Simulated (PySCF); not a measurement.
# Run report: Au³⁺, atomic calculation

- system: Au³⁺, configuration 1s2 2s2 2p6 3s2 3p6 3d10 4s2 4p6 4d10 4f14 5s2 5p6 5d8, multiplicity 3.
- method: unrestricted HF, ANO-RCC-VTZP, spin-free X2C-1e, Gaussian nucleus (PySCF)

Input file:
```python
from pyscf import gto, scf, dft, mp, cc
import basis_set_exchange as bse
mol = gto.M(atom="Au 0 0 0", charge=3, spin=2, symmetry="D2h",
            basis=gto.basis.parse(bse.get_basis("ANO-RCC-VTZP", elements=["Au"], fmt="nwchem")),
            nucmod="G")
mf = scf.UHF(mol).sfx2c1e()
mf.irrep_nelec = {'Ag': (11, 9), 'B1g': (3, 3), 'B2g': (3, 3), 'B3g': (3, 3), 'Au': (1, 1), 'B1u': (6, 6), 'B2u': (6, 6), 'B3u': (6, 6)}
mf.kernel()
```

The script is an equivalent of what the driver set up; the driver started from orbitals of its own, so the log can be shorter than this script's would be, and it computed the properties (radii, ⟨L²⟩, response) afterwards. It held the occupations shell by shell, which the script's counts by irreducible representation don't always enforce.

Output (extracts):
```
damping factor = 0
level_shift factor = 0
DIIS = <class 'pyscf.scf.diis.CDIIS'>
diis_start_cycle = 1
diis_space = 10
diis_damp = 0
SCF conv_tol = 1e-09
SCF conv_tol_grad = None
number electrons alpha = 39  beta = 37
cycle= 1 E= -19005.9883825846  delta_E= -0.00705  |g|= 0.0313  |ddm|= 0.0485
cycle= 2 E= -19005.9886022696  delta_E= -0.00022  |g|= 0.00594  |ddm|= 0.00872
cycle= 3 E= -19005.9886109765  delta_E= -8.71e-06  |g|= 0.00089  |ddm|= 0.00221
cycle= 4 E= -19005.9886110979  delta_E= -1.21e-07  |g|= 0.000234  |ddm|= 0.000245
cycle= 5 E= -19005.9886111176  delta_E= -1.97e-08  |g|= 2.38e-05  |ddm|= 0.000147
cycle= 6 E= -19005.9886111179  delta_E= -3.06e-10  |g|= 3.72e-06  |ddm|= 1.96e-05
converged SCF energy = -19005.9886111179  <S^2> = 2.0030908  2S+1 = 3.0020598
```

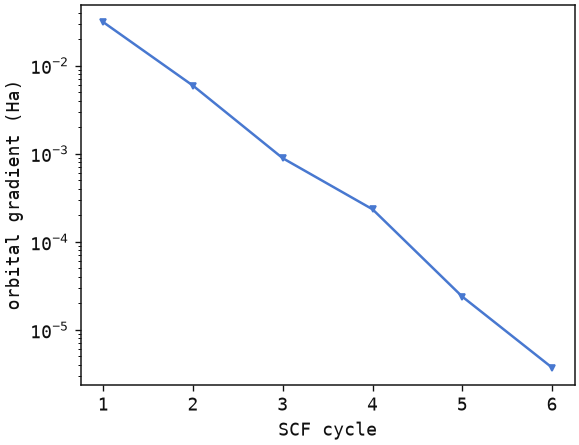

*Convergence: orbital gradient against the SCF cycle.*

The residual falls at every step. It goes from 0.031 to 3.7×10⁻⁶ in 6 steps.

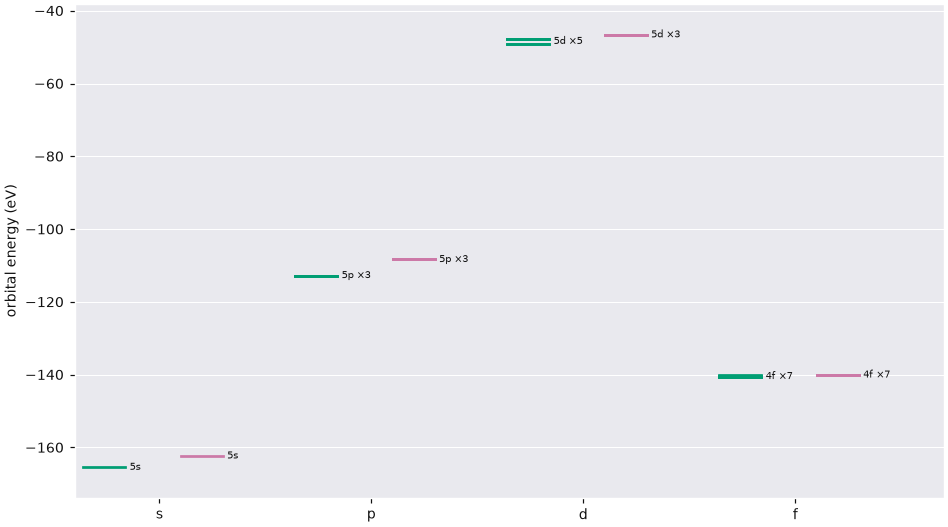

*Orbital energies of the mean field, from the top down to −165.4 eV, by angular momentum, α spin at the left of each column and β at the right; ×n counts the orbitals under one label.*

The highest filled orbital is 5d β at −46.5 eV, the lowest empty one d β at −29.5 eV.

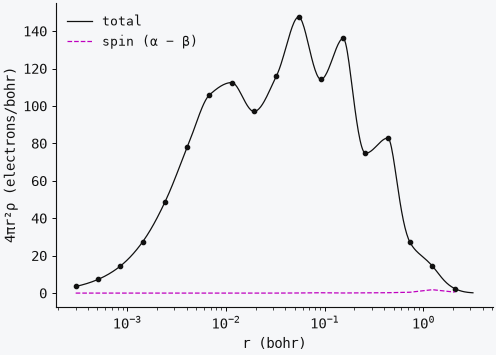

*Spherically averaged radial density 4πr²ρ of the mean field and its spin part; markers are the stored points, which are sparse, and the line is a monotone interpolation between them.*

The largest stored value is 148 electrons/bohr at r = 0.055 bohr. Root-mean-square radii of the shells: 4p 0.460, 4d 0.492, 4f 0.544, 5s 0.994, 5p 1.13, 5d 1.53 bohr.

Key numbers:

| quantity | value |
| --- | --- |
| outcome | converged |
| total energy | −19005.9886 hartree |
| ⟨S²⟩ | 2.003 |
| ⟨L²⟩ | 12.04 |
| static polarisability | 5.54 bohr³ |
| C₆ of the like pair | 31.9 hartree bohr⁶ |
| SCF iterations | 6 |
| hardware | 1 CPU thread, shared host |
| CPU time | 24 s (integrals apart) |

Notes:

Radii and densities are those of the two-component orbitals, without the picture-change correction, so the innermost s shells come out slightly too small (about 1 % for 1s near Z = 40, more for heavier atoms).
